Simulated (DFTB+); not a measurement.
## CH$_{5}$BBrClSi$_{2}$: single-point calculation

The run: single-point calculation of CH$_{5}$BBrClSi$_{2}$. Method and program: GFN2-xTB, R-SCC, dispersion built in (DFTB+ 25.1).

The geometry: force field.

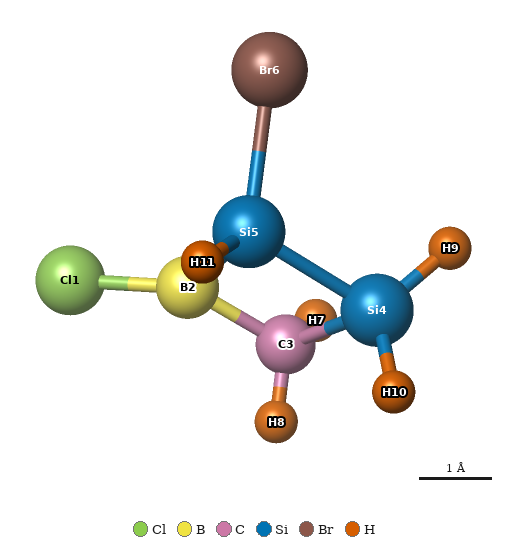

The input geometry (ball-and-stick view, seen at a tilt; atoms are numbered from 1 in the order of the input).

## The input (dftb_in.hsd)
```
Geometry = {
  TypeNames = {
    "Cl" "B" "C" "Si" "Br" "H"
  }
  TypesAndCoordinates [Angstrom] = {
    1 -3.037100 0.162000 0.997500
    2 -1.341500 0.033000 0.429800
    3 -0.635700 -0.654800 -0.861800
    4 1.288800 -0.317400 -0.619600
    4 0.400700 0.630000 1.110400
    5 0.595400 2.896400 1.020600
    6 -0.933300 -0.190600 -1.786800
    6 -0.761000 -1.731300 -0.863800
    6 1.753300 0.637800 -1.561500
    6 1.975500 -1.545900 -0.276500
    6 0.760100 0.023500 2.432200
  }
}
Hamiltonian = xTB {
  Method = "GFN2-xTB"
  Charge = 0
  SCCTolerance = 0.01
}
Options = {
  WriteResultsTag = Yes
}
InputVersion = 25.1
```

Hardware: 1 thread of Intel Xeon (Emerald Rapids), 144 GiB of memory available, shared host.

Command:
```bash
dftb+ > output.log
```

## Log
```
|  DFTB+ development version (commit: a23bfb2)

Reading input file 'dftb_in.hsd'
Parser version: 14

--------------------------------------------------------------------------------

Processed input in HSD format written to 'dftb_pin.hsd'

Starting initialization...
--------------------------------------------------------------------------------
OpenMP threads:              1
Chosen random seed:          1987751145
Current stacksize:           unlimited
Mode:                        Static calculation
Self consistent charges:     Yes
SCC-tolerance:                 0.100000E-01
Max. scc iterations:                    100
Shell resolved Hubbard:      Yes
Spin polarisation:           No
Nr. of up electrons:            17.000000
Nr. of down electrons:          17.000000
Periodic boundaries:         No
Electronic solver:           Relatively robust
Mixer:                       Broyden mixer
Mixing parameter:                  0.200000
Nr. of chrg. vec. in memory:            100
Max. SCC-cycles:                        100
tblite library version:      0.3.0
-> parametrization:          GFN2-xTB
-> repulsion:                Yes
-> dispersion:               Yes
-> halogen bonding:          No
-> electrostatics:           Yes
   -> isotropic:             Yes
   -> anisotropic:           Yes
   -> third-order:           Yes
Electronic temperature:              0.950045E-03 H      0.258520E-01 eV
Initial charges:             Set automatically (system chrg:   0.000E+00)
Included shells:            Cl:  s, p, d
                             B:  s, p
                             C:  s, p
                            Si:  s, p, d
                            Br:  s, p, d
                             H:  s
Extra options:
                             Mulliken analysis

--------------------------------------------------------------------------------

***  Geometry step: 0

 iSCC Total electronic   Diff electronic      SCC error
    1   -0.17802225E+02    0.00000000E+00    0.19773486E+01
    2   -0.18059067E+02   -0.17802225E+02    0.99027285E+00
    3   -0.18104019E+02   -0.25684205E+00    0.56447436E+00
    4   -0.18104966E+02   -0.44952895E-01    0.40741037E+00
    5   -0.18105172E+02   -0.94645850E-03    0.34003027E+00
    6   -0.18109476E+02   -0.20638256E-03    0.19445640E+00
    7   -0.18110099E+02   -0.43036884E-02    0.15147252E+00
    8   -0.18111551E+02   -0.62275349E-03    0.10554144E+00
    9   -0.18112378E+02   -0.14518565E-02    0.85789712E-01
   10   -0.18114090E+02   -0.82787640E-03    0.33153587E-01
   11   -0.18114438E+02   -0.17119037E-02    0.20434536E-01
   12   -0.18114844E+02   -0.34765577E-03    0.10942725E-01
   13   -0.18114880E+02   -0.40638434E-03    0.16220191E-01
   14   -0.18114965E+02   -0.35675453E-04    0.79553185E-02

Total Energy:                      -18.0039721270 H         -489.9130 eV
Extrapolated to 0K:                -18.0039721270 H         -489.9130 eV
Total Mermin free energy:          -18.0039721270 H         -489.9130 eV
Force related energy:              -18.0039721270 H         -489.9130 eV

--------------------------------------------------------------------------------
--------------------------------------------------------------------------------
SCC                                    +       0.01 ( 84.1%)       0.01 ( 82.4%)
--------------------------------------------------------------------------------
Missing                                +       0.00 ( 15.9%)       0.00 ( 17.6%)
Total                                  =       0.02 (100.0%)       0.02 (100.0%)
--------------------------------------------------------------------------------
```

## File detailed.out
```
Fermi distribution function

Calculation with static geometry

********************************************************************************
 iSCC Total electronic   Diff electronic      SCC error
   14   -0.18114965E+02   -0.35675453E-04    0.79553185E-02
********************************************************************************

 Total charge:    -0.00000000

 Atomic gross charges (e)
 Atom           Charge
    1      -0.23060740
    2       0.24235731
    3      -0.27297597
    4       0.35390416
    5       0.37355151
    6      -0.25813777
    7       0.04219388
    8       0.03058288
    9      -0.06878427
   10      -0.09866442
   11      -0.11341990

Nr. of electrons (up):     34.00000000
Atom populations (up)
 Atom       Population
    1       7.23060740
    2       2.75764269
    3       4.27297597
    4       3.64609584
    5       3.62644849
    6       7.25813777
    7       0.95780612
    8       0.96941712
    9       1.06878427
   10       1.09866442
   11       1.11341990

l-shell populations (up)
 Atom Sh.   l       Population
    1   1   0       1.98380963
    1   2   1       5.24010113
    1   3   2       0.00669664
    2   1   0       0.93770607
    2   2   1       1.81993661
    3   1   0       1.08977996
    3   2   1       3.18319601
    4   1   0       1.40344536
    4   2   1       2.07227349
    4   3   2       0.17037700
    5   1   0       1.42199593
    5   2   1       1.97260722
    5   3   2       0.23184535
    6   1   0       1.97252829
    6   2   1       5.26475038
    6   3   2       0.02085909
    7   1   0       0.95780612
    8   1   0       0.96941712
    9   1   0       1.06878427
   10   1   0       1.09866442
   11   1   0       1.11341990

Orbital populations (up)
 Atom Sh.   l   m       Population  Label
    1   1   0   0       1.98380963  s
    1   2   1  -1       1.83189482  p_y
    1   2   1   0       1.86264310  p_z
    1   2   1   1       1.54556320  p_x
    1   3   2  -2       0.00076943  d_xy
    1   3   2  -1       0.00170513  d_yz
    1   3   2   0       0.00015303  d_z2
    1   3   2   1       0.00226371  d_xz
    1   3   2   2       0.00180534  d_x2-y2
    2   1   0   0       0.93770607  s
    2   2   1  -1       0.47367764  p_y
    2   2   1   0       0.73008074  p_z
    2   2   1   1       0.61617823  p_x
    3   1   0   0       1.08977996  s
    3   2   1  -1       1.01252798  p_y
    3   2   1   0       1.06157312  p_z
    3   2   1   1       1.10909491  p_x
    4   1   0   0       1.40344536  s
    4   2   1  -1       0.68920644  p_y
    4   2   1   0       0.75072781  p_z
    4   2   1   1       0.63233924  p_x
    4   3   2  -2       0.03005286  d_xy
    4   3   2  -1       0.01324724  d_yz
    4   3   2   0       0.05166611  d_z2
    4   3   2   1       0.02694208  d_xz
    4   3   2   2       0.04846871  d_x2-y2
    5   1   0   0       1.42199593  s
    5   2   1  -1       0.43184076  p_y
    5   2   1   0       0.66555813  p_z
    5   2   1   1       0.87520833  p_x
    5   3   2  -2       0.03050311  d_xy
    5   3   2  -1       0.01744490  d_yz
    5   3   2   0       0.07977413  d_z2
    5   3   2   1       0.03334366  d_xz
    5   3   2   2       0.07077954  d_x2-y2
    6   1   0   0       1.97252829  s
    6   2   1  -1       1.48656521  p_y
    6   2   1   0       1.88718400  p_z
    6   2   1   1       1.89100117  p_x
    6   3   2  -2       0.00294575  d_xy
    6   3   2  -1       0.00021509  d_yz
    6   3   2   0       0.00409190  d_z2
    6   3   2   1       0.01040130  d_xz
    6   3   2   2       0.00320504  d_x2-y2
    7   1   0   0       0.95780612  s
    8   1   0   0       0.96941712  s
    9   1   0   0       1.06878427  s
   10   1   0   0       1.09866442  s
   11   1   0   0       1.11341990  s

Fermi level:                        -0.3313197516 H           -9.0157 eV
Band energy:                       -18.4258669377 H         -501.3933 eV
TS:                                  0.0000000000 H            0.0000 eV
Band free energy (E-TS):           -18.4258669377 H         -501.3933 eV
Extrapolated E(0K):                -18.4258669377 H         -501.3933 eV
Input / Output electrons (q):     34.0000000000     34.0000000000

Energy H0:                         -18.1433070811 H         -493.7045 eV
Energy SCC:                          0.0283417311 H            0.7712 eV
Total Electronic energy:           -18.1149653500 H         -492.9333 eV
Repulsive energy:                    0.1212889735 H            3.3004 eV
Total energy:                      -18.0039721270 H         -489.9130 eV
Extrapolated to 0:                 -18.0039721270 H         -489.9130 eV
Total Mermin free energy:          -18.0039721270 H         -489.9130 eV
Force related energy:              -18.0039721270 H         -489.9130 eV

Non-constrained calculation

SCC converged

Dipole moment:    0.16896860   -2.41677665   -0.64329593 au
Dipole moment:    0.42947539   -6.14283403   -1.63509530 Debye
```

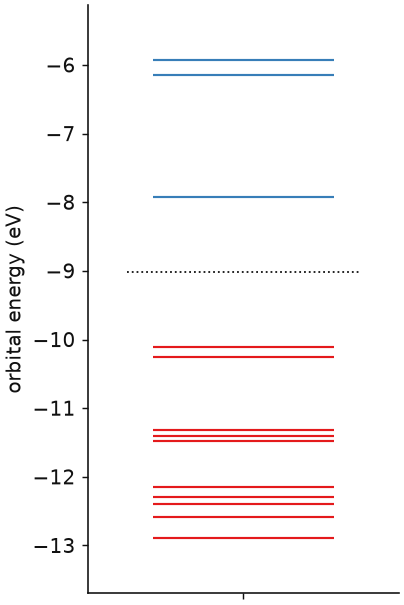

Orbital energies near the frontier; the dotted line parts filled from empty levels, and levels within 0.02 eV of each other stand side by side. Highest filled −10.11 eV, lowest empty −7.92 eV, 2.19 eV apart.

## Summary

| quantity | value |
| --- | --- |
| outcome | converged |
| total energy | −18.003972 hartree |
| basis functions | 49 |
| HOMO | −10.11 eV |
| LUMO | −7.92 eV |
| dipole moment | 6.37 D |
| peak memory | 0.071 GiB |

## Remarks

Settings chosen away from the usual ones: scf_conv. These settings are looser than, or depart from, a standard set-up, so the numbers are not reference values for this system.

The DFTB+ run behind this (11 atoms in its input) needed 0.06 s (wall time) on one thread of Intel Xeon Platinum 8559C (Emerald Rapids). The machine was shared with other jobs.
